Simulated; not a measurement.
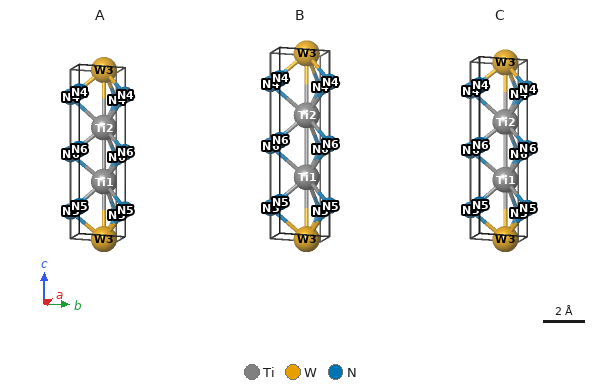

3 geometries from one relaxation of a crystal of Ti$_{2}$WN$_{3}$ (a generated structure, set up in P-6m2) (coarse preliminary run), in shuffled order. Style: ball-and-stick. Shown: the cell of the calculation, from a free direction.

Theory: DFT PBE, scalar-relativistic, plane waves, PAW. (plane-wave cutoff 420 eV; k-point mesh 6 × 6 × 2; occupations gaussian; smearing width 0.1 eV; collinear spin; cell and atoms relaxed; force threshold 0.04 eV/Å; at most 70 steps)

Q: Order the frames from highest to lowest energy.

A: B, C, A. They are steps 0, 1, 7, at +541 meV per atom, +145 meV per atom relative to the last. After 5 accepted moves (7 points after the start) the energy has fallen by 541 meV per atom. Largest force component: 1.5 eV/Å at the start, 0.0051 eV/Å at the end. Pressure: −44.81 GPa at the start and 0.05 GPa at the end. The SCF was repeated twice at an unchanged geometry on a basis and grid sized afresh for the cell, which shifted the energy by 2.8 meV per atom at most. The largest moves relative to the cell, 0.058 Å, are those of Ti1 and Ti2. Ti2 goes along −c. By element the largest moves are Ti 0.058 Å, N 0.049 Å. W stays in place. The volume changes by −22.1 %, with a = b 3.112 → 2.878 Å (−7.5 %), c 9.144 → 8.327 Å (−8.9 %). Some distances before and after: Ti1–Ti2 3.048 → 2.660 Å, Ti1–Ti1 3.112 → 2.878 Å, W3–W3 3.112 → 2.878 Å, Ti1–N6 2.356 → 2.129 Å. Among the angles between lasting bonds that change: Ti1–N6–Ti2 80.6° → 77.4°, Ti2–N4–Ti2 82.7° → 80.2°, Ti1–N6–Ti1 82.7° → 85.1°. The space group stays P-6m2 (No. 187). The program noted that the starting moments weren't kept. The run may lie on a higher electronic state than the lowest, so the end point isn't shown to be the ground-state structure.

Run time: the PBE cell relaxation behind this (6 atoms in its input) needed 3.8 min on one thread of Intel Xeon at 2.5 GHz (Skylake/Cascade Lake), with a peak memory of 0.41 GiB. The command was `dft run input.yaml --threads 1 --pin off --max-ram 2560MiB --backend cpu --events-out ev --progress --plain --runs-dir out`. The host was shared with other jobs. The program was a development build.
